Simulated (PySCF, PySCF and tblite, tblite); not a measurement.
# C₆H₇+: a path driven as a shift of bonds, and NMR exchange, part 2 of 2

PySCF and tblite. Atoms count from 0. Earlier steps stand in the parts before.

### 9 Shieldings, start: PBE0/pcSseg-1

The job: settings as JSON, then the geometry in Å.

```
{"job": {"kind": "nmr", "xc": "PBE0", "basis": "pcSseg-1", "pop": false}, "charge": 1, "multiplicity": 1}
C      0.404142     0.039485    -0.191514
C      0.347024    -1.295366    -0.512377
C     -0.337404    -2.252028     0.367574
C     -0.950482    -1.721504     1.592551
C     -0.879916    -0.382286     1.891814
C     -0.206422     0.486338     1.002699
H      0.911538     0.753977    -0.842491
H      0.809803    -1.672437    -1.429251
H      0.356225    -3.086766     0.626136
H     -1.099061    -2.820424    -0.216971
H     -1.464620    -2.419334     2.260159
H     -1.334124     0.016353     2.800935
H     -0.155441     1.551525     1.249765
```

Standard output:

```text
coarse grid: 10856 points
cycle   1  E = -232.1839309347  dE =  1.075e+00  |g| = 1.951e-01  |ddm| = 3.312e+00
cycle   2  E = -232.1857727353  dE = -1.842e-03  |g| = 1.941e-01  |ddm| = 4.035e-01
cycle   3  E = -232.1946520975  dE = -8.879e-03  |g| = 4.979e-02  |ddm| = 1.779e-01
cycle   4  E = -232.1950562357  dE = -4.041e-04  |g| = 3.027e-02  |ddm| = 5.638e-02
cycle   5  E = -232.1953050220  dE = -2.488e-04  |g| = 4.472e-03  |ddm| = 2.732e-02
cycle   6  E = -232.1953106241  dE = -5.602e-06  |g| = 1.309e-03  |ddm| = 4.947e-03
final grid: 104856 points
cycle   7  E = -232.2305673718  dE = -2.371e-05  |g| = 5.232e-03  |ddm| = 3.024e-02
cycle   8  E = -232.2305673259  dE =  4.589e-08  |g| = 5.377e-03  |ddm| = 1.002e-02
cycle   9  E = -232.2305749624  dE = -7.636e-06  |g| = 3.471e-04  |ddm| = 5.110e-03
cycle  10  E = -232.2305749793  dE = -1.697e-08  |g| = 1.985e-04  |ddm| = 4.124e-04
cycle  11  E = -232.2305749898  dE = -1.048e-08  |g| = 4.583e-05  |ddm| = 1.932e-04
cycle  12  E = -232.2305749904  dE = -5.303e-10  |g| = 1.821e-05  |ddm| = 5.767e-05
converged SCF energy = -232.2305749904

GIAO shielding tensors (ppm)
atom      isotropic    diamagn.    paramagn.     s11        s22        s33       span
  0 C       41.129     253.822    -212.692    -70.685     17.169    176.904    247.590
  1 C      -11.339     256.245    -267.584   -150.402    -56.088    172.473    322.875
  2 C      131.694     253.501    -121.806     76.409    137.077    181.597    105.188
  3 C      -11.338     256.322    -267.660   -150.396    -56.090    172.473    322.869
  4 C       41.129     252.727    -211.598    -70.688     17.169    176.906    247.594
  5 C       -0.692     254.824    -255.517   -112.801    -63.177    173.900    286.701
  6 H       22.589      30.771      -8.182     20.157     21.971     25.638      5.481
  7 H       21.659      29.791      -8.132     18.463     20.202     26.312      7.850
  8 H       26.022      24.473       1.549     21.129     24.577     32.361     11.232
  9 H       26.026      25.330       0.696     21.132     24.575     32.371     11.238
 10 H       21.659      26.551      -4.892     18.463     20.202     26.312      7.849
 11 H       22.589      27.838      -5.250     20.157     21.971     25.638      5.481
 12 H       21.756      29.680      -7.924     19.515     19.998     25.754      6.240
```

Run time: 9.6 s. Hardware: 1 thread of Arm Neoverse V1, shared host; peak memory 0.68 GiB.

In short: HOMO -13.37 eV, LUMO -8.62 eV.

### 10 Shieldings, saddle of leg 1: PBE0/pcSseg-1

The job: settings as JSON, then the geometry in Å.

```
{"job": {"kind": "nmr", "xc": "PBE0", "basis": "pcSseg-1", "pop": false}, "charge": 1, "multiplicity": 1}
C      0.715586     0.954604    -0.786357
C      0.489560    -0.390992    -1.179280
C     -0.316348    -1.252256    -0.338891
C     -0.867122    -0.736946     0.864100
C     -0.625225     0.581325     1.215966
C      0.162493     1.423075     0.394655
H      1.312595     1.605069    -1.428245
H      0.865337    -0.778199    -2.130328
H      0.996244    -1.189722    -0.263933
H     -0.531169    -2.270655    -0.674084
H     -1.484817    -1.384798     1.488835
H     -1.050207     0.980642     2.139913
H      0.333075     2.458853     0.697648
```

Standard output:

```text
coarse grid: 10856 points
cycle   1  E = -232.1571723275  dE =  1.197e+00  |g| = 2.490e-01  |ddm| = 3.330e+00
cycle   2  E = -232.1461801831  dE =  1.099e-02  |g| = 3.312e-01  |ddm| = 7.811e-01
cycle   3  E = -232.1782134387  dE = -3.203e-02  |g| = 6.671e-02  |ddm| = 4.350e-01
cycle   4  E = -232.1792850211  dE = -1.072e-03  |g| = 2.328e-02  |ddm| = 7.274e-02
cycle   5  E = -232.1794049931  dE = -1.200e-04  |g| = 8.315e-03  |ddm| = 2.514e-02
cycle   6  E = -232.1794224883  dE = -1.750e-05  |g| = 1.417e-03  |ddm| = 7.301e-03
cycle   7  E = -232.1794229592  dE = -4.709e-07  |g| = 2.680e-04  |ddm| = 1.415e-03
final grid: 104856 points
cycle   8  E = -232.2134445296  dE = -3.267e-05  |g| = 5.971e-03  |ddm| = 3.831e-02
cycle   9  E = -232.2134448897  dE = -3.600e-07  |g| = 6.022e-03  |ddm| = 1.254e-02
cycle  10  E = -232.2134543798  dE = -9.490e-06  |g| = 3.767e-04  |ddm| = 5.789e-03
cycle  11  E = -232.2134543975  dE = -1.763e-08  |g| = 2.657e-04  |ddm| = 6.001e-04
cycle  12  E = -232.2134544176  dE = -2.013e-08  |g| = 4.333e-05  |ddm| = 2.769e-04
cycle  13  E = -232.2134544181  dE = -4.953e-10  |g| = 7.228e-06  |ddm| = 4.366e-05
converged SCF energy = -232.2134544181

GIAO shielding tensors (ppm)
atom      isotropic    diamagn.    paramagn.     s11        s22        s33       span
  0 C       33.557     252.695    -219.138    -76.918     -2.103    179.693    256.611
  1 C       65.943     255.892    -189.949    -20.469     44.254    174.044    194.512
  2 C       65.957     255.893    -189.936    -20.439     44.269    174.042    194.480
  3 C       33.557     252.697    -219.139    -76.921     -2.102    179.696    256.617
  4 C       27.624     253.560    -225.936    -90.073     -7.807    180.754    270.827
  5 C       27.625     253.563    -225.938    -90.069     -7.811    180.756    270.825
  6 H       22.353      28.695      -6.342     18.980     22.280     25.799      6.819
  7 H       23.192      28.650      -5.458     19.322     24.832     25.423      6.101
  8 H       28.549      25.899       2.650     22.212     23.207     40.229     18.017
  9 H       23.193      28.651      -5.458     19.322     24.833     25.424      6.103
 10 H       22.353      28.695      -6.342     18.980     22.280     25.799      6.818
 11 H       22.110      28.358      -6.249     19.056     21.483     25.790      6.734
 12 H       22.110      28.359      -6.249     19.056     21.483     25.791      6.735
```

Run time: 9.7 s. Hardware: 1 thread of Arm Neoverse V1, shared host; peak memory 0.68 GiB.

Key values: HOMO -13.48 eV, LUMO -6.97 eV.

### 11 Kinetics and line shapes

The job: settings as JSON, then the geometry in Å.

```
{"job": {"smiles": "C1=CCC=C[CH+]1", "charge": 1, "mult": 1, "motion": "shift", "what": "1,2-shift in an arenium ion", "atoms": [8, 2, 1], "drives": [{"terms": [["d", [8, 2], 1], ["d", [8, 1], -1]], "neg": true, "n": 14}], "study": "path", "level": {"kind": "nmr", "xc": "PBE0", "basis": "pcSseg-1"}, "fields": [300, 500, 700], "first": 4, "seed": 35, "refine": {"xc": "B3LYP", "basis": "def2-SVP"}, "kind": "path"}, "charge": 1, "multiplicity": 1}
C      0.393434     0.033112    -0.175582
C      0.338753    -1.295848    -0.498756
C     -0.337449    -2.253197     0.367297
C     -0.942556    -1.716585     1.579621
C     -0.869578    -0.381919     1.874448
C     -0.206035     0.489841     1.003648
H      0.896211     0.735671    -0.823398
H      0.798197    -1.663096    -1.405785
H      0.348880    -3.080057     0.622505
H     -1.090329    -2.817987    -0.210624
H     -1.452520    -2.401612     2.242439
H     -1.320640     0.007117     2.775156
H     -0.155105     1.542092     1.248057
```

Standard output:

```text
stationary points (kcal/mol above the start)
  n  kind          group   xTB      DFT    lowest mode
  0  minimum      C2v      0.00     0.00     219.5
  1  saddle       Cs      11.50    10.88    -607.2
  2  minimum      C2v      0.00     0.00     220.1

GFN2-xTB energies: T/K, barrier G, reaction G (kcal/mol), k forward, k back (1/s)
 150.00    10.17     0.00     0.0193     0.0193
 200.00    10.22     0.00        114        115
 250.00    10.28     0.00   2.13e+04   2.14e+04
 298.15    10.36     0.00   6.31e+05   6.33e+05
 350.00    10.46     0.00   8.59e+06   8.61e+06
 400.00    10.57     0.00   5.63e+07   5.64e+07
 500.00    10.81     0.00   7.88e+08    7.9e+08

B3LYP-D3(BJ)/def2-SVP energies: T/K, barrier G, reaction G (kcal/mol), k forward, k back (1/s)
 150.00    10.89     0.00    0.00169     0.0017
 200.00    10.94     0.00       18.5       18.5
 250.00    11.01     0.00   4.97e+03   4.98e+03
 298.15    11.09     0.00   1.86e+05   1.86e+05
 350.00    11.18     0.00   3.03e+06   3.04e+06
 400.00    11.29     0.00   2.26e+07   2.27e+07
 500.00    11.53     0.00    3.8e+08   3.81e+08

PBE0/pcSseg-1 + D3(BJ) energies: T/K, barrier G, reaction G (kcal/mol), k forward, k back (1/s)
 150.00     9.55     0.00      0.152      0.152
 200.00     9.60     0.00        537        539
 250.00     9.67     0.00   7.36e+04   7.38e+04
 298.15     9.75     0.00   1.78e+06   1.79e+06
 350.00     9.84     0.00   2.08e+07   2.09e+07
 400.00     9.95     0.00   1.22e+08   1.22e+08
 500.00    10.19     0.00   1.46e+09   1.47e+09
```

Barriers by level (kcal/mol; entropies in cal/(mol K)). Zero-point and thermal terms come from xTB in every row. ΔG‡ leaves symmetry out; the rate counts equivalent paths (a factor of 4); effective ΔG‡, where given, is the barrier that would give that rate by Eyring's equation alone:

```
                 level    ΔE‡  with zero-point    ΔH‡   ΔS‡  ΔG‡ (298 K)  ΔE of reaction  k at 298 K (1/s)  effective ΔG‡
              GFN2-xTB  11.50            10.12   9.83  -1.8        10.36            0.00           6.3e+05           9.54
 B3LYP-D3(BJ)/def2-SVP  12.22            10.85  10.55  -1.8        11.09            0.00           1.9e+05          10.26
PBE0/pcSseg-1 + D3(BJ)  10.88             9.51   9.21  -1.8         9.75            0.00           1.8e+06           8.93
```

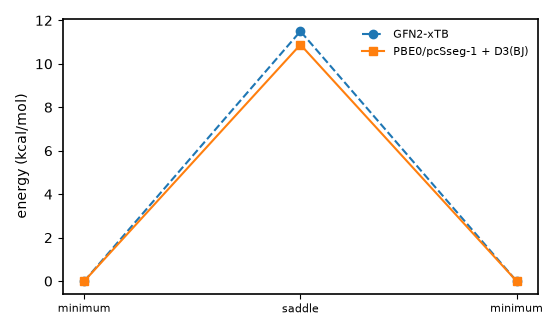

The xTB stationary points, at both levels.

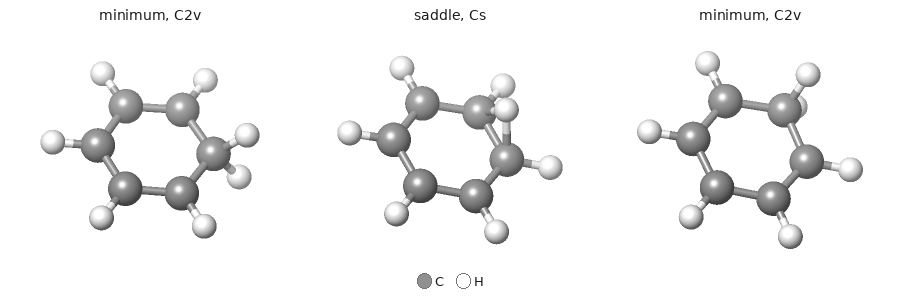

The stationary points in order.

Sites that the driver pairs across this motion, and where their lines would merge (no couplings; faster rotations or exchange between molecules can average them sooner):

```csv
nucleus,sites: shielding (ppm),proton frequency (MHz),spread (Hz),coalescence (K),lines at 298 K
$^{13}$C,"C0, C4: 41.1; C1, C3: -11.3; C2: 131.7; C5: -0.7",300,10792,234,1
$^{13}$C,"C0, C4: 41.1; C1, C3: -11.3; C2: 131.7; C5: -0.7",500,17987,240,1
$^{13}$C,"C0, C4: 41.1; C1, C3: -11.3; C2: 131.7; C5: -0.7",700,25181,244,1
$^{1}$H,"H6, H11: 22.59; H7, H10: 21.66; H8, H9: 26.02; H12: 21.76",300,1310,221,1
$^{1}$H,"H6, H11: 22.59; H7, H10: 21.66; H8, H9: 26.02; H12: 21.76",500,2183,226,1
$^{1}$H,"H6, H11: 22.59; H7, H10: 21.66; H8, H9: 26.02; H12: 21.76",700,3056,230,1
```

### 12 Nudged elastic band

The job: settings as JSON, then the geometry in Å.

```
{"job": {"start": "idpp", "steps": 3, "xc": "GFN2-xTB", "basis": "xTB", "kind": "neb"}, "charge": 1, "multiplicity": 1}
C      0.401098     0.030847    -0.179944
C      0.345036    -1.298348    -0.501828
C     -0.336902    -2.253252     0.362393
C     -0.948793    -1.713237     1.569795
C     -0.874729    -0.378280     1.863078
C     -0.204063     0.490743     0.995070
H      0.909481     0.731112    -0.825738
H      0.807866    -1.667408    -1.406371
H      0.349638    -3.077540     0.625812
H     -1.084542    -2.822111    -0.218151
H     -1.463912    -2.396144     2.230770
H     -1.330274     0.013096     2.760447
H     -0.152676     1.543387     1.237616
```

Standard output:

```text
image   E - E0 / eV
  0       0.0000
  1       0.1948
  2       0.6725
  3       1.0201
  4       0.6718
  5       0.1846
  6      -0.0000
```

This input is unsound on purpose: too few band steps.

The run did not converge, so its numbers are no properties of the molecule.

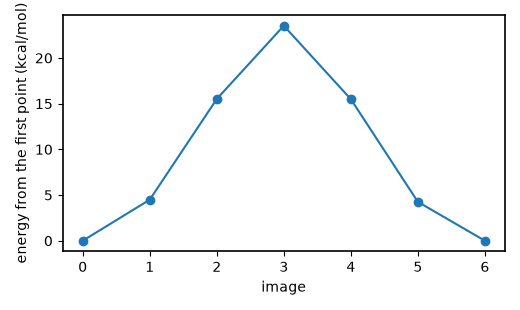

Energy along the band.

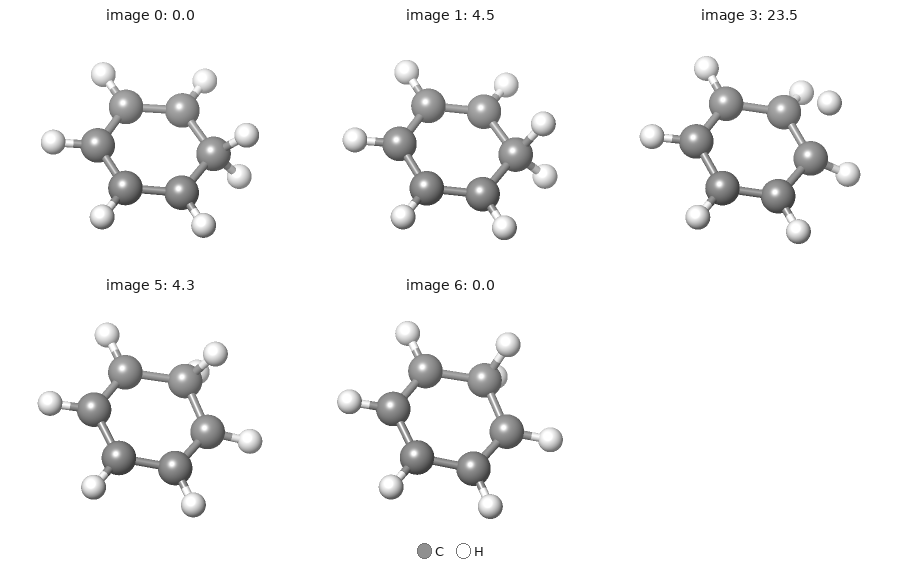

Images along the band, with energies in kcal/mol.

### 13 Outcome

The summary covers parts 1 to 2.

| quantity | value |
| --- | --- |
| barrier (PBE0/pcSseg-1 + D3(BJ)) | ΔE‡ 10.9, ΔG‡(298 K) 9.8 kcal/mol |
| barrier (GFN2-xTB) | ΔE‡ 11.5 kcal/mol |
| rate at 298 K | 1.8e+06 s⁻¹ |
| end of the path | the start, renumbered or mirrored |
| coalescence of $^{13}$C C0 | 244 K at 700 MHz |
| stages that failed or stayed incomplete | 1 |

**Reading.** DFT puts the top 10.9 kcal/mol above the start (xTB: 11.5); the rate from the DFT barrier is 1.8e+06 s⁻¹ at 298 K. An error of 1.4 kcal/mol changes that rate tenfold. The $^{13}$C lines of C0 and its partners, 25181 Hz apart at 700 MHz, merge at 244 K, so by this path alone the exchange at 298 K is fast for them; other paths were not followed.
